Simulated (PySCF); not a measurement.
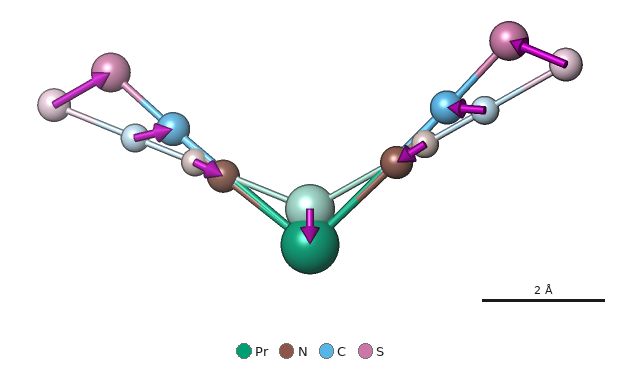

This is a relaxation of PrC₂N₂S₂ (charge +2). The starting structure is drawn faded, the final one solid; purple arrows show the displacements, at their true length. The two geometries are superimposed by the best rigid fit.

A ball-and-stick model, seen at a tilt.

These are results of RKS PBE0, Pr lcecp-2-SVP with ECP47, N def2-SVP, C def2-SVP, S def2-SVP; non-relativistic Hamiltonian with scalar-relativistic core potentials; density fitting (PySCF), not measurements.

Input file:
```
mol = gto.M(atom='''
Pr     0.00000     0.00000    -0.75116
N      2.08400    -0.00000     0.18144
C      3.17020    -0.00000     0.66754
S      4.63970    -0.00000     1.32524
N     -2.08400     0.00000     0.18144
C     -3.17020     0.00000     0.66754
S     -4.63970     0.00000     1.32524''',
    basis={'Pr': 'lcecp-2-SVP', 'N': 'def2-SVP', 'C': 'def2-SVP', 'S': 'def2-SVP'},
    ecp={'Pr': 'lcecp-2-SVP'},
    charge=2, spin=0)
mf = dft.RKS(mol, xc='PBE0')
mf.grids.atom_grid = (50, 194)  # f atoms: at least (60, 302), unpruned
mf = mf.density_fit()  # Pr AutoAux, N def2-universal-JKFIT, C def2-universal-JKFIT, S def2-universal-JKFIT
mf.conv_tol = 1e-08; mf.max_cycle = 55
mf.kernel(dm0)
# quasi-Newton relaxation in Cartesian coordinates to a largest gradient under 0.00045 Eh/bohr, steps kept in the point group
```

Command:
```bash
OMP_NUM_THREADS=2 python run.py
```

> Which element moves most?

Sulfur: up to 1.13 Å, against 0.70 Å for carbon.

> What did the optimiser do to the structure, and how much energy did it gain?

After 14 geometry steps the energy has fallen by 188.7 kJ/mol. Largest force component: 6.2 eV/Å at the start, 0.009 eV/Å at the end. The largest moves after the best rigid fit, 1.13 Å, are those of S4 and S7. Largest moves by element: S 1.13 Å, C 0.70 Å, Pr 0.60 Å, N 0.58 Å. Some distances before and after: Pr1–N2 2.283 → 2.017 Å, Pr1–C3 3.473 → 3.263 Å, C3–S4 1.610 → 1.527 Å, N2–C3 1.190 → 1.249 Å. Bond angles that change, for instance: N2–Pr1–N5 131.8° → 102.4°, Pr1–N5–C6 180.0° → 175.7°.

The PySCF run behind this (7 atoms in its input) took 65 s of wall time on 2 threads of AMD EPYC 9R45 (Zen 5). The host was shared with other jobs, which can slow a run.
